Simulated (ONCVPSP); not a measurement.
Pseudopotential generation for Te

- system: tellurium (Te, Z = 52), core [Ar] 3d10, reference valence 4s2 4p6 4d10 5s2 5p4, valence charge 24.
- method: ONCV potential, LDA (Perdew-Wang 92), scalar-relativistic, made with ONCVPSP 4.0.1

## Input
```
# ATOM AND REFERENCE CONFIGURATION
# atsym  z   nc   nv     iexc    psfile
  Te 52.00    6    5  -001012      upf
#
#   n    l    f
    1    0    2.00
    2    0    2.00
    2    1    6.00
    3    0    2.00
    3    1    6.00
    3    2   10.00
    4    0    2.00
    4    1    6.00
    4    2   10.00
    5    0    2.00
    5    1    4.00
#
# PSEUDOPOTENTIAL AND OPTIMIZATION
# lmax
    2
#
#   l,   rc,      ep,       ncon, nbas, qcut
    0    1.45    0.00    3    5    7.00
    1    1.50    0.00    4    8    8.00
    2    1.35    0.00    4    8    9.80
#
# LOCAL POTENTIAL
# lloc, lpopt,  rc(5),   dvloc0
    2    5    1.35    0.00
#
# VANDERBILT-KLEINMAN-BYLANDER PROJECTORs
# l, nproj, debl
    0    2    0.70
    1    2    1.80
    2    0    3.20
#
# MODEL CORE CHARGE
# icmod, fcfact, rcfact
    3    2.50    1.25
#
# LOG DERIVATIVE ANALYSIS
# epsh1, epsh2, depsh
   -8.00    5.00    0.04
#
# OUTPUT GRID
# rlmax, drl
    6.00    0.01
#
# TEST CONFIGURATIONS
# ncnf
    4
# nvcnf
#   n    l    f
    5
    4    0    2.00
    4    1    6.00
    4    2   10.00
    5    0    2.00
    5    1    3.00
#
    5
    4    0    2.00
    4    1    6.00
    4    2   10.00
    5    0    2.00
    5    1    2.00
#
    5
    4    0    2.00
    4    1    6.00
    4    2   10.00
    5    0    2.00
    5    1    1.00
#
    5
    4    0    2.00
    4    1    6.00
    4    2    9.00
    5    0    2.00
    5    1    4.00
#
```

Run as:
```bash
oncvpsp.x < Te.dat > Te.out
```

## Log (extracts)
```
ONCVPSP  (Optimized Norm-Conservinng Vanderbilt PSeudopotential)
scalar-relativistic version 4.0.1

ONCVPSP  (Optimized Norm-Conservinng Vanderbilt PSeudopotential)
scalar-relativistic version 4.0.1 03/01/2019

While it is not required under the terms of the GNU GPL, it is
suggested that you cite D. R. Hamann, Phys. Rev. B 88, 085117 (2013)
in any publication utilizing these pseudopotentials.

test_data: must have ncon+3 <= nbas <= ncon+5, l=   0
 for nproj=2
ERROR: test_data found   1 ERROR; stopping
```

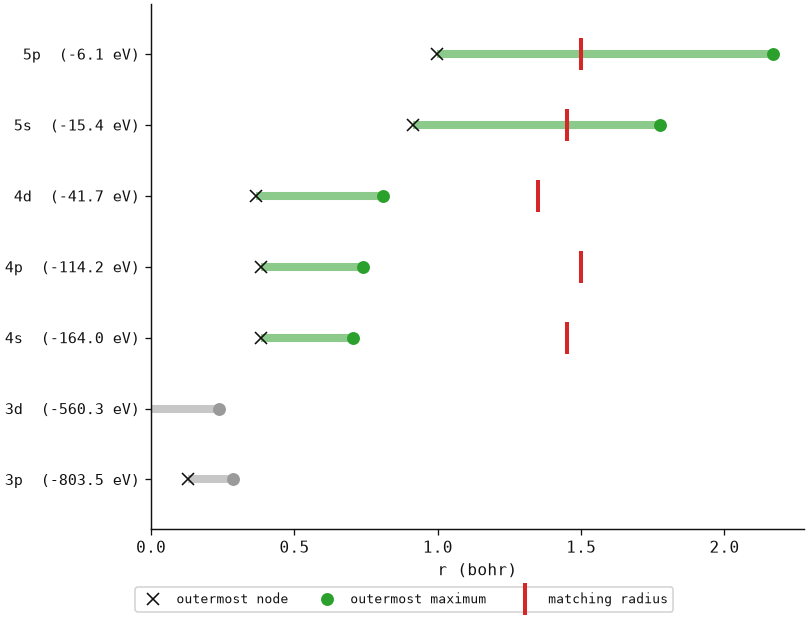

Fig. 1: Outer shells of the all-electron reference atom: each bar runs from the outermost node (or the nucleus) to the outermost maximum of u(r); the tick is the radius chosen for the pseudo-wave. Shells without a tick have no pseudo-wave of their own. Levels, nodes and maxima are from ld1.x, scalar-relativistic.

- Radii against the shells: 4s: 1.45 bohr, outside the maximum; 4p: 1.50 bohr, outside the maximum; 4d: 1.35 bohr, outside the maximum; 5s: 1.45 bohr, between node and maximum; 5p: 1.50 bohr, between node and maximum.

## What the run reported

- outcome: refused by the program
- hardware: 1 CPU thread, shared host

## Diagnosis

The generator stopped with the message “test_data: must have ncon+3 <= nbas <= ncon+5, l= 0”. In words: the input breaks a rule of the program on the basis size: nbas must lie between ncon + 3 and ncon + 5.

Time and hardware: the ONCVPSP run behind this lasted 0.01 s of wall time on one thread (processor not recorded).
